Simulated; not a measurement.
C2H5ClGeS

```json
{"atom": "C", "x (Å)": "-1.1334", "y (Å)": "-0.9873", "z (Å)": "-0.1258"}
{"atom": "Ge", "x (Å)": "0.4977", "y (Å)": "-0.1547", "z (Å)": "0.5433"}
{"atom": "Cl", "x (Å)": "2.2014", "y (Å)": "-1.4765", "z (Å)": "0.1437"}
{"atom": "C", "x (Å)": "0.8431", "y (Å)": "1.5344", "z (Å)": "-0.4153"}
{"atom": "S", "x (Å)": "-0.3447", "y (Å)": "2.6112", "z (Å)": "-0.6593"}
{"atom": "H", "x (Å)": "-1.9434", "y (Å)": "-0.2432", "z (Å)": "-0.0997"}
{"atom": "H", "x (Å)": "-0.9777", "y (Å)": "-1.3175", "z (Å)": "-1.1627"}
{"atom": "H", "x (Å)": "-1.4056", "y (Å)": "-1.8532", "z (Å)": "0.4941"}
{"atom": "H", "x (Å)": "0.4785", "y (Å)": "0.1066", "z (Å)": "2.0627"}
{"atom": "H", "x (Å)": "1.8673", "y (Å)": "1.7292", "z (Å)": "-0.7781"}
```

These are results of RKS B3LYP-D4/def2-SVP, not measurements.

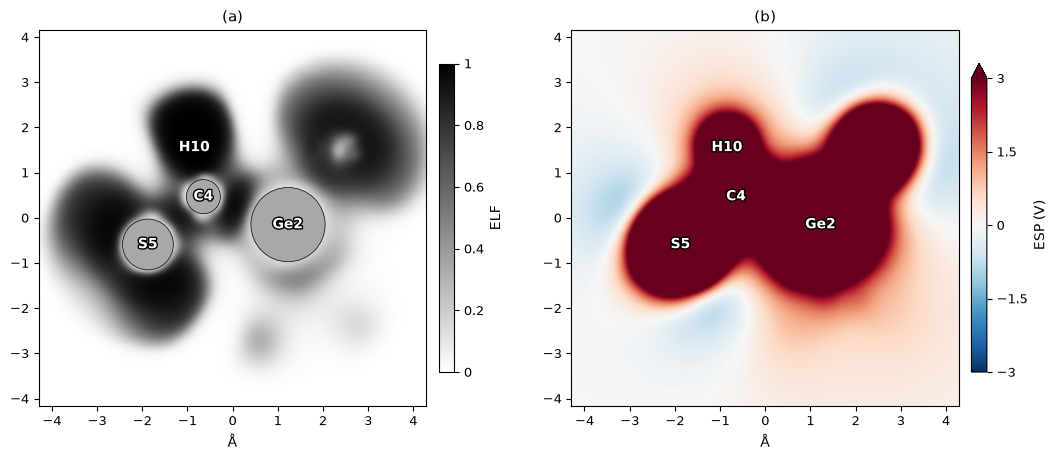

Figure 1. (a) electron localisation function; (b) molecular electrostatic potential on the plane of atoms Ge2, C4 and H10. Grey discs cover the atomic cores in the ELF map.

**What do the fields say about this system?**

The section cuts through Ge, C, S and H sites.
C–S (1.62 Å): the ELF peaks at about 0.90 between the atoms (localised, covalent bonding).
C–Ge (1.97 Å): the ELF peaks at about 0.95 in the valence shell of C, 0.7 Å from its nucleus, and is about 0.70 at the midpoint.
C–H (1.10 Å): the ELF climbs to about 1 towards the hydrogen, as it does in any bond to H: a covalent bond by its length.
The ELF also peaks beside S5 and Cl3, away from the bonds: lone-pair regions.
In this plane, outside the dense part of the molecule, the potential is most negative (−0.9 V) near S5.

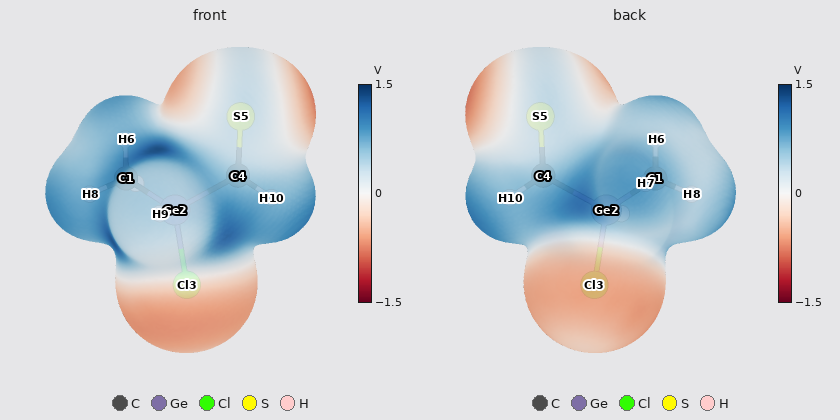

Figure 2. The electrostatic potential painted on the density surface at 0.002 e/bohr³, seen from the front and from behind; the colour scale runs from red (negative) to blue (positive).

**Where is the surface potential most negative and most positive?**

The most negative region (about −0.7 V, or −16 kcal/mol for a unit charge) lies over S5, the most positive (about +1.2 V, or +28 kcal/mol for a unit charge) over Ge2.

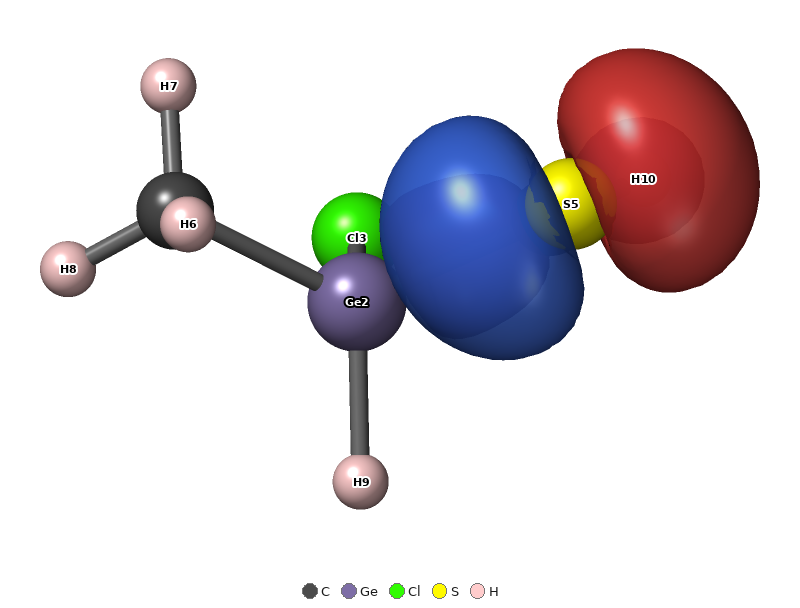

Figure 3. The HOMO at ±0.15 Å⁻³ᐟ² (blue and red are the two phases), seen from one side.

**Where does this orbital lie, and at what energy?**

By Hirshfeld shares it lies mainly on S5 (about 75 %), C4 (about 10 %) and Ge2 (about 5 %); largely a lone pair of S5. Its energy is −6.30 eV.

Timing: the B3LYP-D4/def2-SVP relaxation behind this (10 atoms in its input) took 42 s of wall time on 2 threads of Intel Xeon Platinum 8488C (Sapphire Rapids), with a peak memory of 0.35 GiB. Launch command: `dft run input.yaml --threads 2 --pin off --max-ram 3072MiB --backend cpu --events-out ev --progress --plain --runs-dir out`. The host was shared with other jobs. The program was a development build.
